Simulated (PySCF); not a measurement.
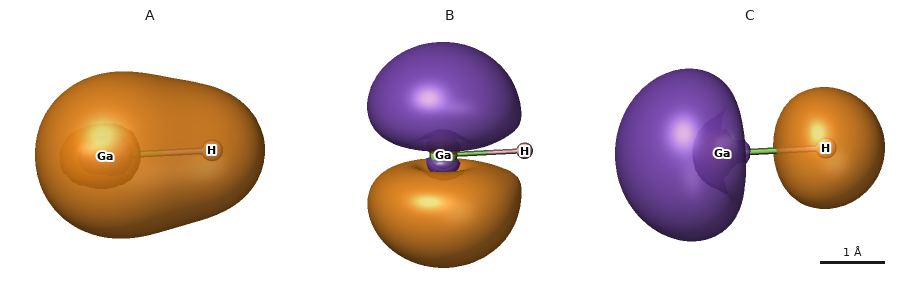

The picture shows: GaH (charge +1, doublet). Three frontier α-spin orbitals, each drawn at the value that holds 80 % of its norm (orange and purple are the two phases), in no order; of a degenerate pair one member is drawn.

The calculation used PySCF, PBE0/cc-pVDZ(-PP), non-relativistic Hamiltonian with scalar-relativistic core potentials where named, at a bond length of 1.696 Å.

### Label each orbital by symmetry, say whether it is occupied, and order them by energy.

Orbital A: σ, occupied in this spin, −19.42 eV; shared between the atoms (Ga 65 %, H 35 %).
Orbital C: σ, occupied in this spin, −14.65 eV; mainly on Ga (65 %).
Orbital B: π, empty in this spin, −8.40 eV; almost wholly on Ga.
